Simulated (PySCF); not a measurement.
## EPR calculation, with input and output: Ga₃BH₆ (charge −1)

System: Ga₃BH₆, charge −1, multiplicity 2.
Method: UKS BHandHLYP, IGLO-III on B, def2-TZVP-core on Ga, pcH-1 on H, non-relativistic, mean-field spin-orbit, GIAO (PySCF 2.14.0).

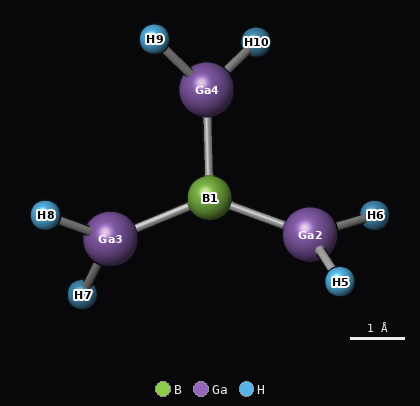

**Figure 1.** The input geometry (ball-and-stick view, seen on its broad side; atoms are numbered from 1 in the order of the input). Sticks mark near contacts. Bond lengths as drawn: B–Ga 2.01 to 2.04 Å and Ga–H 1.61 Å.

### The input
```
{"job": {"kind": "epr", "xc": "BHandHLYP"}, "charge": -1, "multiplicity": 2}
B     -0.015705     0.241139     0.018368
Ga     1.687373     1.134913     0.617006
Ga    -1.887490     0.794554    -0.482897
Ga     0.197653    -1.779704    -0.121830
H      2.487069     2.255829    -0.212529
H      2.529870     0.741878     1.925951
H     -2.909904     1.586796     0.471876
H     -2.635164     0.387497    -1.843768
H     -0.281230    -2.671977    -1.367807
H      0.868884    -2.716536     0.997015
```

The first line tells a small driver script what to run in PySCF; the rest is the geometry in Å.

Hardware: 1 CPU thread, shared host.

Launch command:
```bash
OMP_NUM_THREADS=1 python <driver script> task.json out
```

### What the program printed
```
UKS, coarse grid
  cycle   1  E = -5802.79782531  |g| = 1.69e+00
  cycle   2  E = -5802.79014681  |g| = 1.01e+00
  cycle   3  E = -5802.91214151  |g| = 3.82e-01
  cycle   4  E = -5802.93587003  |g| = 1.39e-02
  cycle   5  E = -5802.93595638  |g| = 6.24e-03
  cycle   6  E = -5802.93598562  |g| = 1.69e-03
  cycle   7  E = -5802.93599176  |g| = 6.45e-04
UKS, final grid
  cycle   1  E = -5802.93598646  |g| = 3.93e-04
  cycle   2  E = -5802.93598666  |g| = 3.50e-04
  cycle   3  E = -5802.93598673  |g| = 1.22e-04
  cycle   4  E = -5802.93598679  |g| = 6.64e-05
  cycle   5  E = -5802.93598680  |g| = 1.86e-05
  cycle   6  E = -5802.93598680  |g| = 5.85e-06
E = -5802.93598680 Eh   <S^2> = 0.7551 (exact 0.7500)
g shifts (ppm)      1          2          3
  rmc           -78        -78        -78
  gc             11         29         -6
  oz_so       -1933      -1461      10646
  total       -1994      -1510      10569
hyperfine (MHz)  atom isotope    a_iso     a_fc   dipolar eigenvalues
    0   11B      13.71      14.23    -23.27    -23.20     46.47
    1  69Ga      -5.59      -4.56    -32.39    -15.73     48.12
    2  69Ga      -4.72      -3.65    -32.91    -16.34     49.25
    3  69Ga     -76.45     -75.05    -32.34    -25.37     57.71
    4    1H      -4.11      -4.13     -1.90     -0.93      2.84
    5    1H      37.67      37.66     -2.22     -0.36      2.57
    6    1H      -4.15      -4.17     -1.93     -0.92      2.85
    7    1H      36.95      36.94     -2.25     -0.35      2.60
    8    1H       4.36       4.33     -2.34     -0.47      2.80
    9    1H       4.70       4.67     -2.33     -0.46      2.80
```

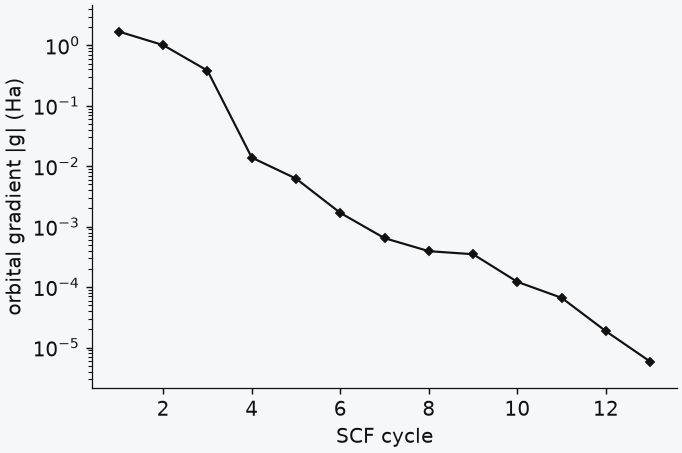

**Figure 2.** Convergence of the self-consistent field: orbital gradient |g| against the SCF cycle. All cycles printed in the log are drawn one after another.

### Results in brief

```tsv
quantity	value
outcome	converged
total energy	−5802.935987 hartree
⟨S²⟩	0.755
isotropic g	2.0047
wall time	4.9 min
peak memory	1.6 GiB
```

Hardware used: one thread of Intel Xeon 6975P-C. The machine was shared with other jobs.
